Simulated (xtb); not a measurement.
## Run report: AlClOF, geometry relaxation (part 1 of 2)

- system: AlClOF, multiplicity 2, SMILES [O][Al]([F])[Cl]
- method: GFN-FF (xtb 6.7.1)

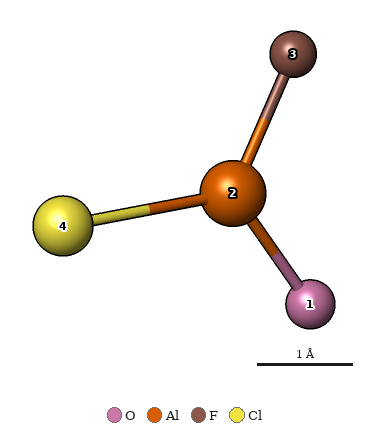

Fig. 1: The input geometry (ball-and-stick view, seen at a tilt; atoms are numbered from 1 in the order of the input). Sticks mark near contacts. Bond lengths as drawn: Al–Cl 2.09 Å, Al–F 1.60 Å and Al–O 1.61 Å.

Input file (geom.xyz):
```
4

O      0.98566     0.53991     1.25933
Al     0.07846    -0.06217     0.06712
F      0.26029    -1.61055    -0.27846
Cl    -1.26002     1.09521    -1.03810
```

Launch command:
```bash
xtb geom.xyz -c 0 -u 1 --opt normal --gfnff | tee run.log
```

What the program printed:
```
* xtb version 6.7.1
   ID    Z sym.   atoms
    1    8 O      1
    2   13 Al     2
    3    9 F      3
    4   17 Cl     4

           -------------------------------------------------
          |                Calculation Setup                |
           -------------------------------------------------

          program call               : xtb geom.xyz -c 0 -u 1 --opt normal --gfnff
          coordinate file            : geom.xyz
          omp threads                :                     1

          ==================== Thresholds ====================
          CN  :   150.00000
          rep :   500.00000
          disp:  2500.00000
          HB1 :   250.00000
          HB2 :   450.00000

          Pauling EN used:
          Z : 8  EN :  3.44
          Z : 9  EN :  3.98
          Z :13  EN :  1.61
          Z :17  EN :  3.16
          electric field strengths (au): 0.000

           -------------------------------------------------
          |           Force Field Initialization            |
           -------------------------------------------------

          distances ...
          ----------------------------------------
          generating topology and atomic info file ...
          pair mat ...
          computing topology distances matrix with Floyd-Warshall algo ...
          making topology EEQ charges ...
          #fragments for EEQ constrain: 1
          ----------------------------------------
          generating topology and atomic info file ...
          pair mat ...
          computing topology distances matrix with Floyd-Warshall algo ...
          making topology EEQ charges ...
          #fragments for EEQ constrain: 1
          rings ...
          # BATM   0
          # H in HB   0

  atom   neighbors  erfCN metchar sp-hybrid imet pi  qest     coordinates
    1  O       1    0.98   0.00         2    0    0  -0.304    1.862627    1.020282    2.379789
    2  Al      3    2.79   0.01         2    1    0   0.408    0.148268   -0.117484    0.126838
    3  F       1    0.98   0.00         0    0    0  -0.177    0.491877   -3.043498   -0.526213
    4  Cl      1    0.98   0.00         0    0    0   0.074   -2.381093    2.069647   -1.961725

          #atoms :   4
          #bonds :   3
          #angl  :   3
          #tors  :   0
          #nmol  :   1
          #optfrag :   1
           -------------------------------------------------
          |                   G F N - F F                   |
          |          A general generic force-field          |
          |                  Version 1.0.3                  |
           -------------------------------------------------
          Number of HB bonds (bound hydrogen)     0
          Number of HB bonds (unbound hydrogen)   0
          Number of XB bonds                      0

 E+G (total)                   0 d,  0 h,  0 min,  0.000 sec
 distance/D3 list               ...        0 min,  0.000 sec (  0.781%)
 non bonded repulsion           ...        0 min,  0.000 sec ( 22.885%)
 dCN                            ...        0 min,  0.000 sec (  3.165%)
 EEQ energy and q               ...        0 min,  0.000 sec ( 19.357%)
 D3                             ...        0 min,  0.000 sec ( 12.405%)
 EEQ gradient                   ...        0 min,  0.000 sec (  7.624%)
 bonds                          ...        0 min,  0.000 sec (  6.325%)
 bend and torsion               ...        0 min,  0.000 sec (  4.955%)
 bonded ATM                     ...        0 min,  0.000 sec (  0.542%)
 HB/XB (incl list setup)        ...        0 min,  0.000 sec ( 14.839%)

         :::::::::::::::::::::::::::::::::::::::::::::::::::::
         ::                     SUMMARY                     ::
         :::::::::::::::::::::::::::::::::::::::::::::::::::::
         :: total energy              -0.270480834154 Eh    ::
         :: gradient norm              0.058049639437 Eh/a0 ::
         ::.................................................::
         :: bond energy               -0.209992605253 Eh    ::
         :: angle energy               0.000040154451 Eh    ::
         :: torsion energy             0.000000000000 Eh    ::
         :: repulsion energy           0.035296495952 Eh    ::
         :: electrostat energy        -0.094502157617 Eh    ::
         :: dispersion energy         -0.001322721687 Eh    ::
         :: HB energy                  0.000000000000 Eh    ::
         :: XB energy                  0.000000000000 Eh    ::
         :: bonded atm energy          0.000000000000 Eh    ::
         :: external energy            0.000000000000 Eh    ::
         :: add. restraining           0.000000000000 Eh    ::
         :: total charge               0.000000000000 e     ::
         :::::::::::::::::::::::::::::::::::::::::::::::::::::

      -----------------------------------------------------------
     |                   =====================                   |
     |                        A N C O P T                        |
     |                   =====================                   |
     |               Approximate Normal Coordinate               |
     |                Rational Function Optimizer                |
      -----------------------------------------------------------
      -----------------------------------------------------------
     |                   =====================                   |
     |                        A N C O P T                        |
     |                   =====================                   |
     |               Approximate Normal Coordinate               |
     |                Rational Function Optimizer                |
      -----------------------------------------------------------

          ...................................................
          :                      SETUP                      :
          :.................................................:
          :   optimization level            normal          :
          :   max. optcycles                   200          :
          :   ANC micro-cycles                  20          :
          :   degrees of freedom                 6          :
          :.................................................:
          :   RF solver                   davidson          :
          :   write xtbopt.log                true          :
          :   linear?                        false          :
          :   energy convergence         0.5000000E-05 Eh   :
          :   grad. convergence          0.1000000E-02 Eh/α :
          :   maxmium RF displ.          1.0000000          :
          :   Hlow (freq-cutoff)         0.1000000E-01      :
          :   Hmax (freq-cutoff)         5.0000000          :
          :   S6 in model hess.         20.0000000          :
          ...................................................

generating ANC from exact Hessian ...
Using GFN-FF Lindh-Hessian
 Shifting diagonal of input Hessian by    8.5194611828077089E-003
 Lowest  eigenvalues of input Hessian
    0.000000    0.000000    0.000000    0.000000    0.000000    0.000000
    0.010000    0.080273    0.181230    0.490102    1.637266    2.191162
 Highest eigenvalues
    0.010000    0.080273    0.181230    0.490102    1.637266    2.191162

........................................................................
.............................. CYCLE    1 ..............................
........................................................................
     iter. time                 ...        0 min,  0.000 sec
 * total energy  :    -0.2704808 Eh     change        0.0000000E+00 Eh
   gradient norm :     0.0580496 Eh/α   predicted     0.0000000E+00 (   0.00%)
   displ. norm   :     0.1382553 α      lambda       -0.5797205E-02
   maximum displ.:     0.1176790 α      in ANC's #3, #4, #5, ...

........................................................................
.............................. CYCLE    2 ..............................
........................................................................
     iter. time                 ...        0 min,  0.000 sec
 * total energy  :    -0.2749754 Eh     change       -0.4494561E-02 Eh
   gradient norm :     0.0400068 Eh/α   predicted    -0.2954009E-02 ( -34.28%)
   displ. norm   :     0.1670216 α      lambda       -0.4731297E-02
   maximum displ.:     0.1212992 α      in ANC's #3, #4, #5, ...

........................................................................
.............................. CYCLE    3 ..............................
........................................................................
     iter. time                 ...        0 min,  0.000 sec
 * total energy  :    -0.2779018 Eh     change       -0.2926361E-02 Eh
   gradient norm :     0.0156725 Eh/α   predicted    -0.2431645E-02 ( -16.91%)
   displ. norm   :     0.0566662 α      lambda       -0.6031608E-03
   maximum displ.:     0.0460868 α      in ANC's #4, #3, #5, ...

........................................................................
.............................. CYCLE    4 ..............................
........................................................................
     iter. time                 ...        0 min,  0.000 sec
 * total energy  :    -0.2782880 Eh     change       -0.3862667E-03 Eh
   gradient norm :     0.0065851 Eh/α   predicted    -0.3025494E-03 ( -21.67%)
   displ. norm   :     0.0307745 α      lambda       -0.1649686E-03
   maximum displ.:     0.0246523 α      in ANC's #4, #3, #2, ...

........................................................................
.............................. CYCLE    5 ..............................
........................................................................
     iter. time                 ...        0 min,  0.000 sec
 * total energy  :    -0.2784089 Eh     change       -0.1208902E-03 Eh
   gradient norm :     0.0038681 Eh/α   predicted    -0.8256046E-04 ( -31.71%)
   displ. norm   :     0.0456105 α      lambda       -0.1520081E-03
   maximum displ.:     0.0341164 α      in ANC's #3, #4, #2, ...

........................................................................
.............................. CYCLE    6 ..............................
........................................................................
     iter. time                 ...        0 min,  0.000 sec
 * total energy  :    -0.2785153 Eh     change       -0.1063439E-03 Eh
   gradient norm :     0.0058491 Eh/α   predicted    -0.7616308E-04 ( -28.38%)
   displ. norm   :     0.0457806 α      lambda       -0.1007675E-03
   maximum displ.:     0.0391592 α      in ANC's #3, #4, #2, ...

........................................................................
.............................. CYCLE    7 ..............................
........................................................................
     iter. time                 ...        0 min,  0.000 sec
 * total energy  :    -0.2785884 Eh     change       -0.7311625E-04 Eh
   gradient norm :     0.0078446 Eh/α   predicted    -0.5049063E-04 ( -30.94%)
   displ. norm   :     0.0507974 α      lambda       -0.1020279E-03
   maximum displ.:     0.0423579 α      in ANC's #3, #4, #2, ...

........................................................................
.............................. CYCLE    8 ..............................
........................................................................
     iter. time                 ...        0 min,  0.000 sec
 * total energy  :    -0.2786677 Eh     change       -0.7933285E-04 Eh
   gradient norm :     0.0086696 Eh/α   predicted    -0.5114616E-04 ( -35.53%)
   displ. norm   :     0.0838924 α      lambda       -0.1789410E-03
   maximum displ.:     0.0627779 α      in ANC's #3, #4, #2, ...

........................................................................
.............................. CYCLE    9 ..............................
........................................................................
     iter. time                 ...        0 min,  0.000 sec
 * total energy  :    -0.2788056 Eh     change       -0.1378627E-03 Eh
   gradient norm :     0.0084435 Eh/α   predicted    -0.9009912E-04 ( -34.65%)
   displ. norm   :     0.1203769 α      lambda       -0.2636454E-03
   maximum displ.:     0.0763736 α      in ANC's #3, #4, #2, ...
```

Time and hardware: the xtb run behind this (4 atoms in its input) took 0.13 s of wall time on one thread of Intel Xeon at 2.5 GHz (Skylake/Cascade Lake). The host was shared with other jobs.
